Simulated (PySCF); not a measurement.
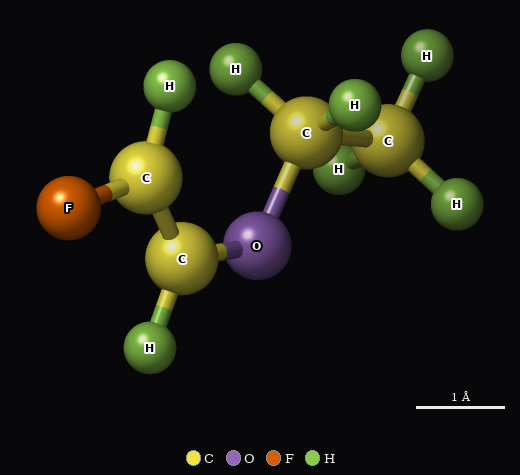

Figure 1. The input geometry (ball-and-stick view, seen at a tilt). Bond lengths as drawn: C–C 1.33 to 1.52 Å, C–F 1.35 Å, C–H 1.08 to 1.10 Å and C–O 1.34 to 1.42 Å.

# C$_{4}$H$_{7}$FO: NMR shielding calculation

C$_{4}$H$_{7}$FO, computed with GIAO PBE0/pcSseg-1 NMR shielding, non-relativistic, gas phase (PySCF 2.14.0).

The geometry comes from this level: GFN2-xTB. Figures and captions count atoms from 1; the log counts them from 0 in places.

The input:
```
{"job": {"kind": "nmr", "xc": "PBE0", "basis": "pcSseg-1"}, "charge": 0, "multiplicity": 1}
C     -1.993873    -0.680801    -0.279254
C     -0.633249    -0.245731     0.239637
O      0.156520     0.135257    -0.873958
C      1.410911     0.557161    -0.636602
C      2.028976     0.670430     0.530812
F      3.304912     1.118510     0.562586
H     -2.466790     0.139782    -0.811181
H     -1.879440    -1.516911    -0.963266
H     -2.628360    -0.981446     0.549138
H     -0.735393     0.604472     0.927183
H     -0.142281    -1.069264     0.775052
H      1.918966     0.819644    -1.554070
H      1.654713     0.449385     1.516194
```

The first line tells a small driver script what to run in PySCF; the rest is the geometry in Å.

Hardware: 1 CPU thread, shared host.

Command:
```bash
OMP_NUM_THREADS=1 python <driver script> task.json out
```

What the program printed:
```
coarse grid: 10856 points
cycle   1  E = -331.1416713015  dE =  7.376e-01  |g| = 6.018e-01  |ddm| = 3.040e+00
cycle   2  E = -331.0728153270  dE =  6.886e-02  |g| = 8.730e-01  |ddm| = 1.041e+00
cycle   3  E = -331.2031903192  dE = -1.304e-01  |g| = 1.219e-01  |ddm| = 6.954e-01
cycle   4  E = -331.2058785243  dE = -2.688e-03  |g| = 5.112e-02  |ddm| = 1.233e-01
cycle   5  E = -331.2063630802  dE = -4.846e-04  |g| = 1.312e-02  |ddm| = 4.436e-02
cycle   6  E = -331.2063977333  dE = -3.465e-05  |g| = 3.671e-03  |ddm| = 1.246e-02
cycle   7  E = -331.2064006800  dE = -2.947e-06  |g| = 5.902e-04  |ddm| = 2.625e-03
final grid: 105248 points
cycle   8  E = -331.2591544815  dE = -3.157e-05  |g| = 1.125e-02  |ddm| = 2.427e-02
cycle   9  E = -331.2591282515  dE =  2.623e-05  |g| = 1.665e-02  |ddm| = 1.592e-02
cycle  10  E = -331.2591782141  dE = -4.996e-05  |g| = 1.950e-03  |ddm| = 1.052e-02
cycle  11  E = -331.2591791017  dE = -8.876e-07  |g| = 3.215e-04  |ddm| = 1.876e-03
cycle  12  E = -331.2591791197  dE = -1.799e-08  |g| = 1.513e-04  |ddm| = 3.642e-04
cycle  13  E = -331.2591791240  dE = -4.314e-09  |g| = 2.659e-05  |ddm| = 1.133e-04
cycle  14  E = -331.2591791241  dE = -1.472e-10  |g| = 8.335e-06  |ddm| = 2.609e-05
```

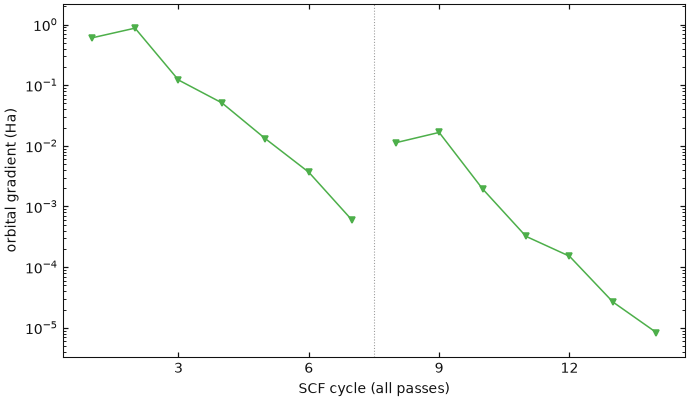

Figure 2. Convergence of the self-consistent field: orbital gradient against the SCF cycle. The dotted line marks the change from a coarse to the final integration grid. The first 7 cycles use a coarse grid, the final grid takes over at cycle 8, and the field converges after 14 cycles in all.

```
converged SCF energy = -331.2591791241

GIAO shielding tensors (ppm)
atom      isotropic    diamagn.    paramagn.     s11        s22        s33       span
  0 C      169.560     246.123     -76.564    153.849    169.058    185.772     31.924
  1 C      120.727     249.276    -128.549     94.880    101.922    165.379     70.499
  2 O      233.957     398.268    -164.311    186.501    228.933    286.436     99.935
  3 C       40.518     249.140    -208.622    -48.576     63.591    106.538    155.114
  4 C       43.866     256.174    -212.308    -20.051     62.130     89.518    109.569
  5 F      369.962     468.816     -98.854    317.158    368.314    424.412    107.254
  6 H       30.138      29.126       1.012     26.312     28.200     35.901      9.589
  7 H       30.137      29.124       1.013     26.311     28.201     35.900      9.589
  8 H       30.636      28.393       2.244     26.586     27.958     37.365     10.779
  9 H       28.214      32.669      -4.454     24.096     28.685     31.862      7.766
 10 H       28.216      32.671      -4.454     24.099     28.688     31.862      7.763
 11 H       24.451      29.022      -4.571     21.945     23.764     27.645      5.699
 12 H       24.915      32.167      -7.252     22.289     22.908     29.548      7.258
```

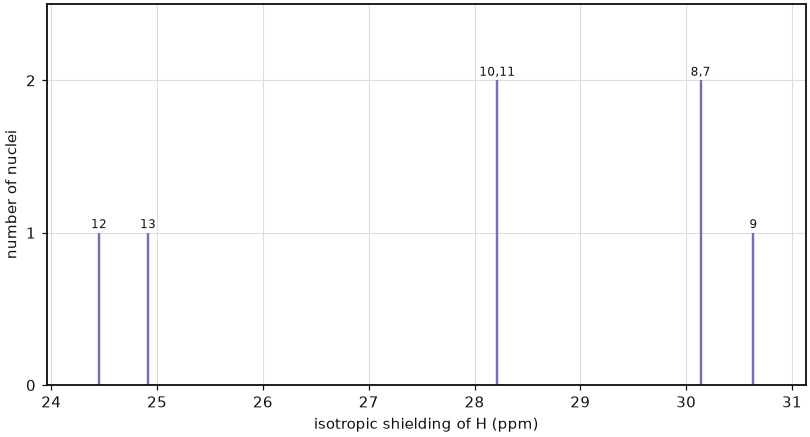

Figure 3. Isotropic shieldings of the hydrogen nuclei in this fixed geometry, labelled by atom number; shielding grows to the right, so chemical shift grows to the left. The least shielded is H12 (24.5 ppm), the most shielded H9 (30.6 ppm).

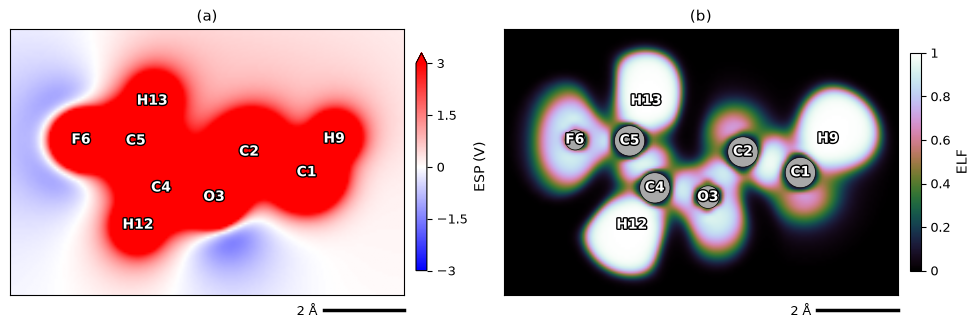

Figure 4. (a) electrostatic potential; (b) ELF on the plane of atoms C5, C4 and H12. Grey discs, where drawn, cover atomic cores. The section cuts through C, O, F and H sites. C–C (1.33 Å): the ELF peaks at about 0.95 between the atoms (a multiple bond by its length, whose ELF region spreads away from the axis). C–H (1.08 Å): the ELF climbs to about 1 towards the hydrogen, as it does in any bond to H (a covalent bond by its length). C–O (1.42 Å): the ELF peaks at about 0.90 between the atoms, which marks a shared but strongly polarised pair.

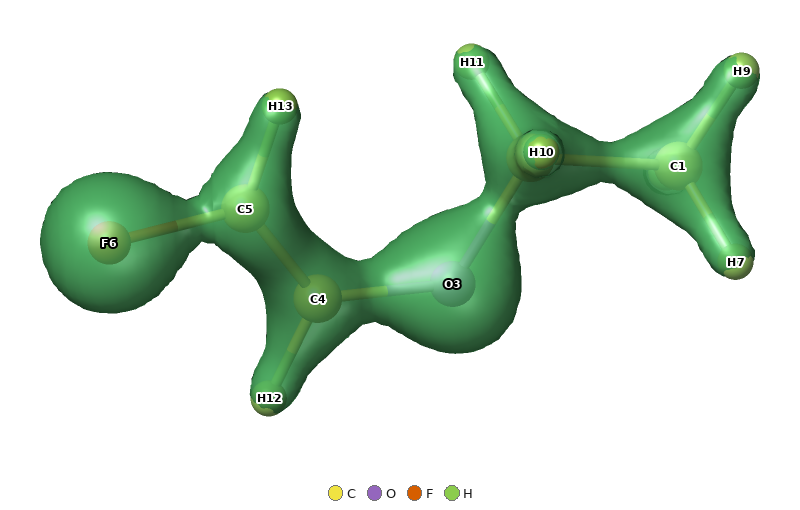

Figure 5. Isosurface of the total electron density at 1.5 e/Å³ (green), seen at an oblique angle. At this value the surface is in one piece. On the grid the lowest density along these lines, outside the cores, is 2.3 e/Å³ (C–C, 1.33 Å), 2 e/Å³ (C–O, 1.34 Å), 1.7 e/Å³ (C–F, 1.35 Å) and 2 e/Å³ (C–H, 1.08 Å).

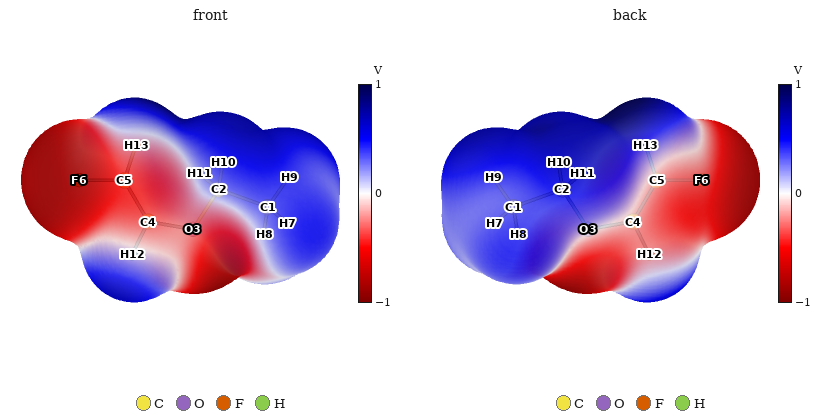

Figure 6. The molecular electrostatic potential painted on the density surface at 0.001 e/bohr³, seen at a tilt and from behind; red is negative and blue positive. Its dipole moment is 2.40 D.

Key numbers:

| quantity | value |
| --- | --- |
| outcome | converged |
| total energy | −331.259179 hartree |
| HOMO | −6.57 eV |
| LUMO | 1.06 eV |
| dipole moment | 2.40 D |
| isotropic shielding, C | 40.5 to 169.6 ppm |
| isotropic shielding, O | 234.0 ppm |
| isotropic shielding, F | 370.0 ppm |
| isotropic shielding, H | 24.5 to 30.6 ppm |
| wall time | 12 s |
| peak memory | 0.69 GiB |

Hardware: one thread of Intel Xeon 6975P-C. The machine was shared with other jobs.
